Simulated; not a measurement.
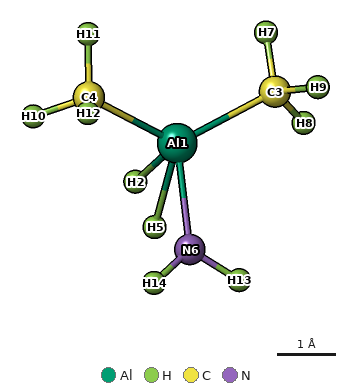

Starting structure of C₂H₁₀AlN. Style: ball-and-stick. Shown at a tilt.

The reaction that was planned forms Al1–N6, H2–H5 and breaks Al1–H2, H5–N6 (atoms numbered from 1 in input order).

These are results of RKS PBE0-D4/def2-SVP, not measurements.

Input file:
```yaml
crystal:
  periodic: [false, false, false]
  atoms:
    - {symbol: Al, position_ang: [0.082900, 0.049300, -0.017900]}
    - {symbol: H, position_ang: [0.275900, 1.733600, 0.802600]}
    - {symbol: C, position_ang: [-0.179600, 0.465000, -1.943100]}
    - {symbol: C, position_ang: [1.475600, -1.112500, 0.794700]}
    - {symbol: H, position_ang: [-0.640100, 1.232700, 1.082100]}
    - {symbol: N, position_ang: [-1.518500, 0.067000, 0.960800]}
    - {symbol: H, position_ang: [0.759600, 0.629500, -2.479400]}
    - {symbol: H, position_ang: [-0.771000, 1.378100, -2.080900]}
    - {symbol: H, position_ang: [-0.706400, -0.321100, -2.495900]}
    - {symbol: H, position_ang: [1.881500, -0.671200, 1.713000]}
    - {symbol: H, position_ang: [2.332800, -1.282400, 0.136500]}
    - {symbol: H, position_ang: [1.108000, -2.105900, 1.076500]}
    - {symbol: H, position_ang: [-2.428500, 0.327800, 0.598600]}
    - {symbol: H, position_ang: [-1.672100, -0.390100, 1.852200]}
basis:
  gaussian: {orbitals: def2-SVP}
hamiltonian: {xc: pbe0, dispersion: d4}
relax: {f_tol: 0.04, max_steps: 150, escape_saddle: false, constraints: [{distance: [0, 5]}, {distance: [1, 4]}, {distance: [0, 1]}, {distance: [4, 5]}]}
```

Run as
```bash
dft run in.yaml --threads 4 --pin off --events-out ev --progress --plain --max-ram 9574MiB
```

**What does the optimiser find from here?**

The atom that moves furthest after the best rigid fit is H12 (0.56 Å). By element the largest moves are H 0.56 Å, N 0.15 Å, C 0.08 Å, Al 0.01 Å. Among the contacts that change: Al1–H5 1.770 → 1.828 Å, Al1–C3 1.987 → 1.958 Å, C3–H7 1.094 → 1.103 Å, C3–H8 1.097 → 1.103 Å. Among the angles between lasting bonds that change: Al1–C3–H9 113.7° → 111.1°, H13–N6–H14 107.1° → 109.4°, Al1–N6–H13 125.6° → 123.3°. Among other motions, groups turn about Al1–C4 by about 30°. Over 8 accepted moves (9 points after the start) the energy falls by 6.48 kJ/mol. The largest force component left free by the constraints goes from 0.46 to 0.0083 eV/Å. The line search rejected the trial step at point 8 of the run, counted from 0. The forces were under the threshold at step 5 (counted from 0), but the run went on from there.

Step by step:

| step | E − E(0), kJ/mol | largest force component, eV/Å | note |
| --- | --- | --- | --- |
| 0 | 0.00 | 0.4566 |  |
| 1 | -4.53 | 0.1360 |  |
| 2 | -5.15 | 0.0925 |  |
| 3 | -5.43 | 0.1598 |  |
| 4 | -5.67 | 0.2262 |  |
| 5 | -6.18 | 0.0116 |  |
| 6 | -6.36 | 0.0777 |  |
| 7 | -6.38 | 0.1293 |  |
| 8 | -6.19 | 0.1414 | rejected |
| 9 | -6.48 | 0.0083 |  |

The structure at the end:

```xyz
14

Al    0.0735    0.0579   -0.0127
H     0.3582    1.7505    0.7629
C    -0.1987    0.3879   -1.9233
C     1.4373   -1.1192    0.7537
H    -0.5810    1.3437    1.1099
N    -1.4869    0.1962    1.0212
H     0.7327    0.7083   -2.4192
H    -0.9545    1.1675   -2.1158
H    -0.5360   -0.5275   -2.4406
H     1.5075   -1.0288    1.8505
H     2.4395   -0.9081    0.3445
H     1.2177   -2.1778    0.5281
H    -2.3960    0.4331    0.6318
H    -1.6133   -0.2838    1.9088
```

The end point in the same view:

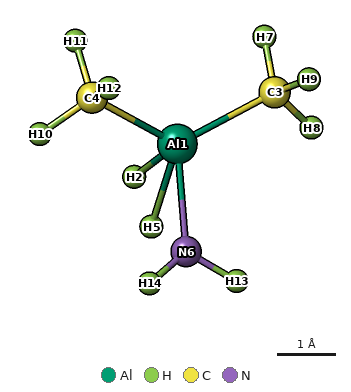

A run of the PBE0-D4/def2-SVP calculation behind this (14 atoms in its input) took 17 s of wall time on 4 threads of Arm Neoverse V1. The host was shared with other jobs. The program was a development build.
